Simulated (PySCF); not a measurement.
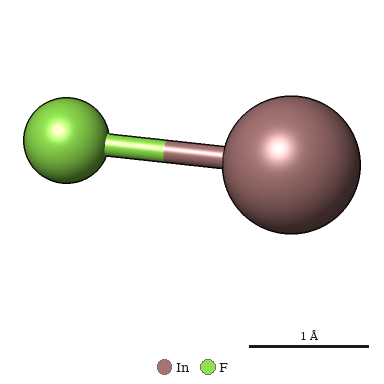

A diatomic species, drawn at its M06/3-21G bond length. Charge 0, singlet. Program: PySCF 2.14.0; non-relativistic.

Give the equilibrium distance, the harmonic wavenumber and the dissociation energy to ground-configuration atoms with BLYP/3-21G; M06/3-21G; MP2/3-21G; r2SCAN/3-21G.

The species is InF.

| level | r_e (Å) | ω_e (cm⁻¹) | D_e (eV) |
| --- | --- | --- | --- |
| BLYP/3-21G | 1.978 | 581 | 5.61 |
| M06/3-21G | 1.953 | 617 | 5.50 |
| MP2/3-21G | 1.942 | 651 | 4.73 |
| r2SCAN/3-21G | 1.952 | 622 | 5.41 |
